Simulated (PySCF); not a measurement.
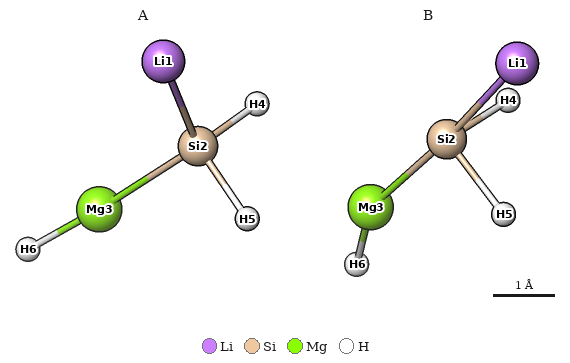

Two geometries of LiMgSiH3, drawn at one scale. One is the start of a relaxation, the other its converged end. Style: ball-and-stick. Shown from a free direction.

Theory: PySCF 2.14.0, RKS PBE0-D4/def2-TZVP, density fitting. 

### Which geometry has the lower energy?

Structure A is the relaxed one. Li1 moves most after the best rigid fit: 1.14 Å. By element the largest moves are Li 1.14 Å, H 0.83 Å, Si 0.64 Å, Mg 0.24 Å. Some distances before and after: Si2–Mg3 2.449 → 2.550 Å, Si2–H4 1.594 → 1.513 Å, Si2–H5 1.574 → 1.513 Å, Mg3–H6 1.781 → 1.726 Å. Bond angles that change, for instance: Li1–Si2–Mg3 176.0° → 126.6°, Li1–Si2–H4 87.2° → 111.3°, Si2–Mg3–H6 156.6° → 176.6°. Over 17 geometry steps the energy falls by 0.261 eV. Cost: 69 s on 2 threads of AMD EPYC 7B13, with other jobs on the host.
